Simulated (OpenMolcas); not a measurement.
**OH− (hydroxide), step by step**

Aim: a series of 9 runs (HF/6-31G, CASSCF(8,5)/6-31G, CASPT2(8,5)/6-31G, CASPT2[IPEA 0](8,5)/6-31G, SC-NEVPT2(8,5)/6-31G, PC-NEVPT2(8,5)/6-31G, MC-PDFT[tPBE](8,5)/6-31G, MRCI(8,5)/6-31G, and more) of OH− (hydroxide). 

The calculation is run with OpenMolcas 26.06.

1 further run of the same task is left out (set aside as unsound or not needed).

### 1 The structure to begin with

OH− has 2 atoms, charge -1, and is taken as a singlet. As SMILES, `[OH-]`. The O1–H2 distance was set to 1.686 Å, away from the relaxed value.

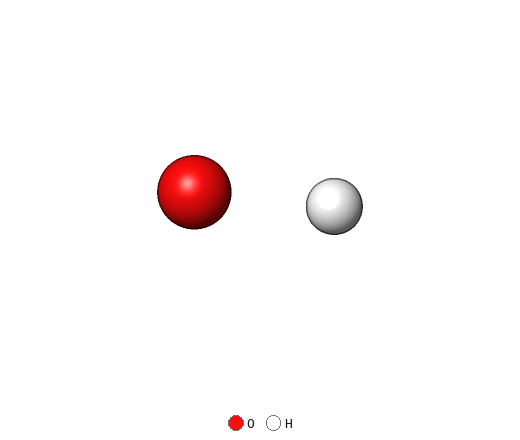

The structure, seen from a chosen angle (oxygen red, hydrogen white).

### 2 A single-point energy at HF/6-31G (run 1)

The input, step1.inp:

```
&GATEWAY
BasLib = $CurrDir
BasisSet
O.6-31G....
O1 1.029491 -0.329497 0.531245 angstrom
End of Basis
BasisSet
H.6-31G....
H2 -0.411800 0.131800 -0.212500 angstrom
End of Basis
&SEWARD
&SCF
Charge = -1
PrOrbitals = 1 1
```

The basis set 6-31G is read from a file made from the Basis Set Exchange's data (not shown).

The run is started by

```sh
$ export MOLCAS_MEM=1860
$ pymolcas step1.inp > step1.log
```

Output:

```text
--- Start Module: gateway ---
[...]
--- Stop Module: gateway /rc=_RC_ALL_IS_WELL_ ---
--- Start Module: seward ---
[...]
      Basis functions           11
--- Stop Module: seward /rc=_RC_ALL_IS_WELL_ ---
--- Start Module: scf ---
[...]
       Convergence after  14 Iterations
[...]
::    Total SCF energy                                -75.2137957480
[...]
      Total spin, S                                     0.0000000000
[...]
      Total electronic charge=   10.000000
      Total            charge=   -1.000000
[...]
      Dipole Moment (debye):
      Origin of the operator (angstrom)=    0.9441   -0.3022    0.4872
                   X=  1.8942E+00               Y= -6.0624E-01               Z=  9.7744E-01           Total=  2.2160E+00
      Center of Charge (angstrom)
[...]
--- Stop Module: scf /rc=_RC_ALL_IS_WELL_ ---
[...]
```

Run time: 1.6 s. Hardware: 1 thread of Intel Xeon Platinum 8488C (Sapphire Rapids), shared host; peak memory 0.37 GiB.

### 3 The energy at CASSCF(8,5)/6-31G (run 2)

The input, step2.input:

```
&gateway
  baslib = $CurrDir
  basisset
  O.6-31G....
  O1 1.029491 -0.329497 0.531245 angstrom
  End of Basis
  basisset
  H.6-31G....
  H2 -0.411800 0.131800 -0.212500 angstrom
  End of Basis

&seward

&rasscf
  fileorb = $CurrDir/step1.ScfOrb
  spin = 1
  nactel = 8 0 0
  inactive = 1
  ras2 = 5
  orblisting = Nothing
```

The basis set 6-31G is read from a file made from the Basis Set Exchange's data (not shown).

The run is started by

```sh
$ export MOLCAS_MEM=1860
$ pymolcas step2.input > step2.log
```

Output:

```text
--- Start Module: gateway ---
[...]
--- Stop Module: gateway /rc=_RC_ALL_IS_WELL_ ---
--- Start Module: seward ---
[...]
      Basis functions           11
--- Stop Module: seward /rc=_RC_ALL_IS_WELL_ ---
--- Start Module: rasscf ---
[...]
      Number of active orbitals                  5
[...]
      Spin quantum number                      0.0
[...]
      Active orbitals                            5
[...]
      Number of CSFs                            15
[...]
      Number of root(s) required                 1
[...]
      Convergence after  8 iterations
[...]
      printout of CI-coefficients larger than  0.05 for root  1
      energy=     -75.274667
      conf/sym  11111     Coeff  Weight
             1  22220  -0.94761 0.89797
             4  22202   0.31540 0.09948
      Natural orbitals and occupation numbers for root  1
      sym 1:   1.998129   1.998381   1.998381   1.801041   0.204068
      ************************************************************************************************************************
      *                                                    Final results                                                     *
[...]
::    RASSCF root number  1 Total energy:    -75.27466694
[...]
      Total electronic charge=   10.000000
      Total            charge=   -1.000000
[...]
      Dipole Moment (debye):
      Origin of the operator (angstrom)=    0.9441   -0.3022    0.4872
                   X=  6.7831E-01               Y= -2.1710E-01               Z=  3.5003E-01           Total=  7.9357E-01
      Center of Charge (angstrom)
[...]
--- Stop Module: rasscf /rc=_RC_ALL_IS_WELL_ ---
[...]
```

Wall time 1.6 s (1 thread of Intel Xeon Platinum 8488C (Sapphire Rapids), shared host); peak memory 0.37 GiB.

Run 3 isn't shown in full; the table further down has it.

### 4 A single-point energy at CASPT2[IPEA 0](8,5)/6-31G (run 4)

The input, step4.input:

```
* HO CASPT2

&GATEWAY
 BasLib=$CurrDir
 BasisSet
 O.6-31G....
 O1 1.029491 -0.329497 0.531245 angstrom
 End of Basis
 BasisSet
 H.6-31G....
 H2 -0.411800 0.131800 -0.212500 angstrom
 End of Basis

&SEWARD

&RASSCF
 FileOrb=$CurrDir/step2.RasOrb
 Spin=1
 Nactel=8 0 0
 Inactive=1
 Ras2=5
 OrbListing=Nothing

&CASPT2
 IPEA=0
 Imaginary=0.1
 Frozen=1
```

The basis set 6-31G is read from a file made from the Basis Set Exchange's data (not shown).

The run is started by

```sh
$ export MOLCAS_MEM=1860
$ pymolcas step4.input > step4.log
```

Output:

```text
--- Start Module: gateway ---
[...]
--- Stop Module: gateway /rc=_RC_ALL_IS_WELL_ ---
[...]
      Basis functions           11
[...]
--- Start Module: rasscf ---
[...]
      Number of active orbitals                  5
[...]
      Spin quantum number                      0.0
[...]
      Active orbitals                            5
[...]
      Number of CSFs                            15
[...]
      Number of root(s) required                 1
[...]
      Convergence after  4 iterations
[...]
      printout of CI-coefficients larger than  0.05 for root  1
      energy=     -75.274667
      conf/sym  11111     Coeff  Weight
             1  22220  -0.94761 0.89797
             4  22202   0.31540 0.09948
      Natural orbitals and occupation numbers for root  1
      sym 1:   1.998129   1.998381   1.998381   1.801041   0.204068
      ************************************************************************************************************************
      *                                                    Final results                                                     *
[...]
::    RASSCF root number  1 Total energy:    -75.27466694
[...]
      Total electronic charge=   10.000000
      Total            charge=   -1.000000
[...]
      Dipole Moment (debye):
      Origin of the operator (angstrom)=    0.9441   -0.3022    0.4872
                   X=  6.7831E-01               Y= -2.1710E-01               Z=  3.5003E-01           Total=  7.9357E-01
      Center of Charge (angstrom)
[...]
--- Stop Module: rasscf /rc=_RC_ALL_IS_WELL_ ---
--- Start Module: caspt2 ---
[...]
 ###    WARNING: User changed nr of frozen orbitals.                         ###
 ###############################################################################
[...]
      E2 (Variational):          -0.0930980284
      Total energy:             -75.3677649650
[...]
      Reference weight:           0.97172
[...]
::    CASPT2 Root  1     Total energy:    -75.36776497
[...]
--- Stop Module: caspt2 /rc=_RC_ALL_IS_WELL_ ---
[...]
```

Wall time 1.6 s (1 thread of Intel Xeon Platinum 8488C (Sapphire Rapids), shared host); peak memory 0.37 GiB.

Runs 5 to 8 aren't shown in full; the table further down has their settings and results.

### 5 A single-point energy at MRACPF(8,5)/6-31G (run 9)

The input, step9.input:

```
&GATEWAY
  BASLIB = $CurrDir
  BASISSET
  O.6-31G....
  O1 1.029491 -0.329497 0.531245 angstrom
  End of Basis
  BASISSET
  H.6-31G....
  H2 -0.411800 0.131800 -0.212500 angstrom
  End of Basis

&SEWARD

&RASSCF
  FILEORB = $CurrDir/step2.RasOrb
  SPIN = 1
  NACTEL = 8 0 0
  INACTIVE = 1
  RAS2 = 5
  ORBLISTING = Nothing

&MOTRA
  LUMORB
  FROZEN = 1

&GUGA
  ELECTRONS = 8
  SPIN = 1
  INACTIVE = 0
  ACTIVE = 5
  CIALL = 1

&MRCI
  ACPF
```

The basis set 6-31G is read from a file made from the Basis Set Exchange's data (not shown).

The run is started by

```sh
$ export MOLCAS_MEM=1860
$ pymolcas step9.input > step9.log
```

Output:

```text
--- Start Module: gateway ---
[...]
--- Stop Module: gateway /rc=_RC_ALL_IS_WELL_ ---
[...]
      Basis functions           11
[...]
      Number of active orbitals                  5
[...]
      Spin quantum number                      0.0
[...]
      Active orbitals                            5
[...]
      Number of CSFs                            15
[...]
      Number of root(s) required                 1
[...]
      Convergence after  4 iterations
[...]
      printout of CI-coefficients larger than  0.05 for root  1
      energy=     -75.274667
      conf/sym  11111     Coeff  Weight
             1  22220  -0.94761 0.89797
             4  22202   0.31540 0.09948
      Natural orbitals and occupation numbers for root  1
      sym 1:   1.998129   1.998381   1.998381   1.801041   0.204068
      ************************************************************************************************************************
      *                                                    Final results                                                     *
[...]
::    RASSCF root number  1 Total energy:    -75.27466694
[...]
      Dipole Moment (debye):
      Origin of the operator (angstrom)=    0.9441   -0.3022    0.4872
                   X=  6.7831E-01               Y= -2.1710E-01               Z=  3.5003E-01           Total=  7.9357E-01
      Center of Charge (angstrom)
[...]
      *** WARNING: Default frozen orbitals is overwritten by user input.
      *** Default values:   1
[...]
--- Start Module: guga ---
[...]
--- Stop Module: guga /rc=_RC_ALL_IS_WELL_ ---
--- Start Module: mrci ---
[...]
       USE THE DEFAULT ACPF G-VALUE GFAC=  0.25000000000000000
[...]
    MR ACPF CALCULATION.
[...]
            REFERENCE CI ENERGY:   -75.27466694
[...]
        ACPF CORRELATION ENERGY:    -0.09643546
                    ACPF ENERGY:   -75.37110239
[...]
      Total electronic charge=   10.000000
      Total            charge=   -1.000000
[...]
  ACPF State   1     Total energy:    -75.37110239
[...]
--- Stop Module: mrci /rc=_RC_ALL_IS_WELL_ ---
[...]
```

Run time: 1.7 s. Hardware: 1 thread of Intel Xeon Platinum 8488C (Sapphire Rapids), shared host; peak memory 0.37 GiB.

### 6 All runs side by side

```
run                      level   active rule  inactive  energy (Eh)  wall time
  1                   HF/6-31G             –         –   -75.213796      1.6 s
  2          CASSCF(8,5)/6-31G  full valence         1   -75.274667      1.6 s
  3          CASPT2(8,5)/6-31G  full valence         1   -75.366675      1.6 s
  4  CASPT2[IPEA 0](8,5)/6-31G  full valence         1   -75.367765      1.6 s
  5       SC-NEVPT2(8,5)/6-31G  full valence         1   -75.353557      1.6 s
  6       PC-NEVPT2(8,5)/6-31G  full valence         1   -75.354367      1.7 s
  7   MC-PDFT[tPBE](8,5)/6-31G  full valence         1   -75.536041      1.8 s
  8            MRCI(8,5)/6-31G  full valence         1   -75.368934      1.7 s
  9          MRACPF(8,5)/6-31G  full valence         1   -75.371102      1.7 s
```

### 7 Summary of results

| quantity | value |
| --- | --- |
| run 9, MRACPF(8,5)/6-31G: total energy | -75.37110 Eh |

What this shows: Below the HF energy at the same shape and in the same basis (6-31G): CASSCF(8,5) -60.9 mEh; CASPT2(8,5) -152.9 mEh; CASPT2[IPEA 0](8,5) -154.0 mEh; SC-NEVPT2(8,5) -139.8 mEh; PC-NEVPT2(8,5) -140.6 mEh; MRCI(8,5) -155.1 mEh. Active-space methods hold only the correlation inside their space unless a perturbation or CI step follows. All runs together took 15 s, the longest 1.8 s.
